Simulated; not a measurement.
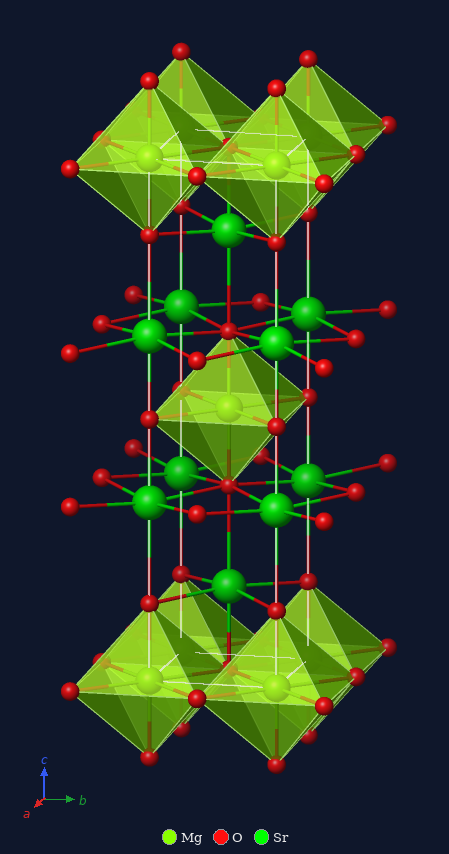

Polyhedral drawing of the structure, looking slightly off an axis. One conventional unit cell is outlined, and atoms on its boundary appear in each equivalent place. A few atoms beyond the faces are included.

Sr₂MgO₃, space group I4/mmm (No. 139), a = 3.527 Å, b = 3.527 Å, c = 14.462 Å, α = 90.00°, β = 90.00°, γ = 90.00°. The model was built from a structure type filled with these elements by a generator (whether the compound takes this form wasn't checked). Earlier steps of the study, as a rule a relaxation of our own, may have changed the cell and positions, so they can lie some per cent off the listed ones. A calculation with the program used it as input.

This one geometry was computed with an electronic-structure code (DFT, plane waves, PAW) at five levels of theory: PBE0, PBE, HSE06, r2SCAN and PBE with spin-orbit coupling. It was relaxed beforehand with r2SCAN.

Q: Which level gives the highest pressure at this volume, and what does that say about its equilibrium volume?

A: Highest: PBE (2.3 GPa) and PBE with spin-orbit coupling (2.3 GPa), which points to the largest equilibrium volume. Lowest, with the smallest volume: PBE0 (-0.5 GPa) and HSE06 (-0.5 GPa). Levels within 0.5 GPa of each other can't be told apart.

Q: How does the band gap change with the level of theory?

A: PBE with spin-orbit coupling: a gap of 3.14 eV, direct; PBE: a gap of 3.16 eV, direct; r2SCAN: a gap of 3.84 eV, direct; HSE06: a gap of 4.66 eV, direct; PBE0: a gap of 5.37 eV, direct.

Q: Collect the results in a table.

A:
| level | cutoff (eV) | k-mesh of the run's cell | gap (eV) | pressure (GPa) |
| --- | --- | --- | --- | --- |
| PBE0 | 420 | 6×6×6 | 5.37 | -0.5 |
| PBE | 420 | 10×10×10 | 3.16 | 2.3 |
| HSE06 | 420 | 6×6×6 | 4.66 | -0.5 |
| r2SCAN | 500 | 10×10×10 | 3.84 | 0.0 |
| PBE with spin-orbit coupling | 420 | 10×10×10 | 3.14 | 2.3 |

Gaps are taken on the k-mesh, the band path or extra points of each run.

Run times: 5 timed runs behind this (inputs of 6 atoms) took 7.7 to 55 s of wall time each (median 19 s), on 2 threads of AMD EPYC 7R13 (Zen 3), plus one NVIDIA H100 GPU for 3 of the runs. For example: PBE band structure, 7.7 s on 2 threads; r2SCAN single point, 14 s on 2 threads; PBE0 single point, 48 s on one NVIDIA H100 GPU, with 2 threads; HSE06 single point, 55 s on one NVIDIA H100 GPU, with 2 threads. The times give a sense of scale, and aren't a controlled comparison. The hosts were shared, and the program was a development build.
